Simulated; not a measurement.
**C₃H₉InO (In(OCMe2)H3): density, localisation and related maps**

Input

```
crystal:
  periodic: [false, false, false]
  atoms:
    - {symbol: In, position_ang: [-0.501348, -1.076696, -2.381327]}
    - {symbol: O, position_ang: [-0.484361, -0.927021, -0.024876]}
    - {symbol: C, position_ang: [-0.030041, -0.019066, 0.668494]}
    - {symbol: C, position_ang: [-0.086951, -0.116739, 2.161696]}
    - {symbol: C, position_ang: [0.591336, 1.197599, 0.050382]}
    - {symbol: H, position_ang: [0.934515, -0.052307, 2.573378]}
    - {symbol: H, position_ang: [-0.638283, 0.747274, 2.569153]}
    - {symbol: H, position_ang: [-0.563634, -1.054498, 2.472395]}
    - {symbol: H, position_ang: [-0.136289, 1.657869, -0.639235]}
    - {symbol: H, position_ang: [1.439573, 0.878675, -0.579364]}
    - {symbol: H, position_ang: [0.930675, 1.934236, 0.790253]}
    - {symbol: H, position_ang: [1.235637, -0.996579, -2.535469]}
    - {symbol: H, position_ang: [-1.367489, 0.419501, -2.627231]}
    - {symbol: H, position_ang: [-1.323339, -2.592238, -2.498260]}
basis:
  gaussian: {orbitals: def2-TZVP, initial_orbitals: start.molden}
hamiltonian: {xc: pbe0, dispersion: d4}
scf: {omitted_lower_state_checks: [starts]}
output: {forces: true, orbitals: {seedname: orbitals}}
```

Command:

```sh
dft run in.yaml --threads 2 --pin off --events-out ev --progress --plain --max-ram 22528MiB --backend cpu
```

Geometry: r2SCAN-D4/def2-SVP; core potentials replace the inner electrons of In; not at a stationary point (largest force 0.7 eV/Å).

Theory: RKS PBE0-D4/def2-TZVP.

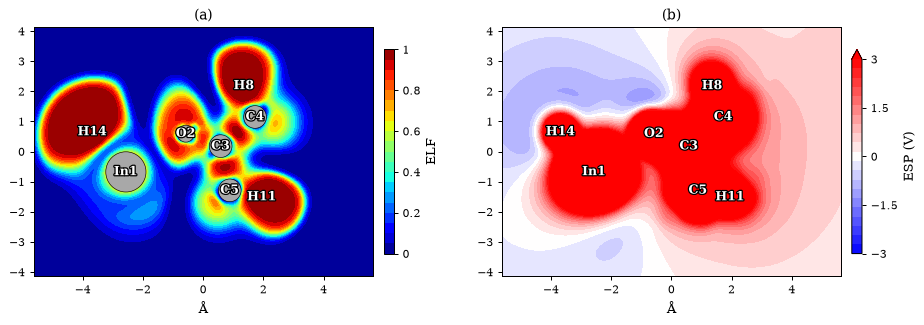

Figure 1. (a) electron localisation function; (b) molecular electrostatic potential on the plane of atoms O2, C3 and C5. Grey discs cover the atomic cores in the ELF map.

### What does the map show?

Atoms in the plane: In, O, C and H. C–O (1.23 Å): the ELF peaks at about 0.85 between the atoms: a polar covalent bond. C–C (1.50 Å): the ELF peaks at about 0.95 between the atoms, as expected for a shared electron pair. In–O (2.36 Å): the ELF peaks at about 0.90 in the valence shell of O, 0.6 Å from its nucleus, and drops to about 0.10 between the two atoms. C–H (1.10 Å): the ELF climbs to about 1 towards the hydrogen, as it does in any bond to H: a covalent bond by its length. In–H (1.73 Å): the ELF climbs to about 1 towards the hydrogen. The ELF also peaks beside O2, away from the bonds: lone-pair regions. In this plane, outside the dense part of the molecule, the potential is most negative (−1.2 V) near O2.

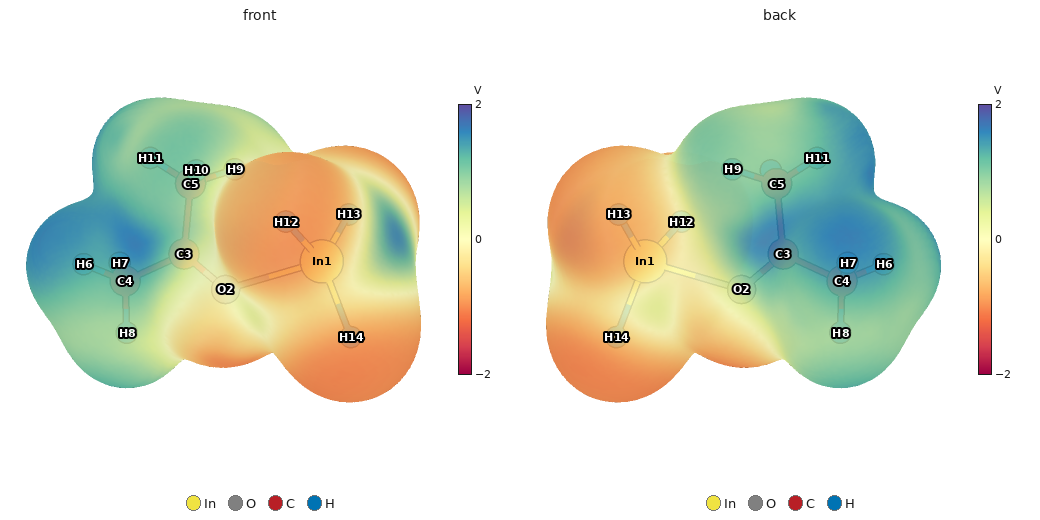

Figure 2. The electrostatic potential painted on the density surface at 0.002 e/bohr³, seen from the front and from behind; red is negative and blue positive.

### Which sites attract a positive test charge, and which a negative one?

A positive charge is drawn to the negative regions and a negative charge to the positive ones. The most negative region (about −1.0 V) lies over O2, H12, H13 and H14, the most positive (about +1.6 V) over C3, H6, H7 and H11.

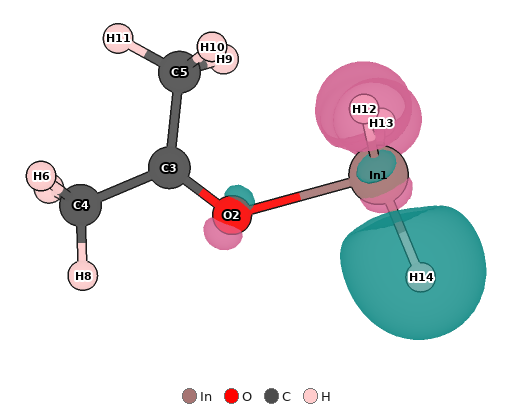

Figure 3. The HOMO−1 at ±0.15 Å⁻³ᐟ² (teal and pink are the two phases), seen at a tilt.

### Where does this orbital lie, and at what energy?

Its weight (Hirshfeld) is mainly on In1 (about 40 %), H14 (about 35 %), H12 (about 10 %) and H13 (about 10 %). Its energy is −7.30 eV.

The PBE0-D4/def2-TZVP single point behind this (14 atoms in its input) needed 11 s of wall time on 2 threads of AMD EPYC 7R13. The host was shared with other jobs. The program was a development build.
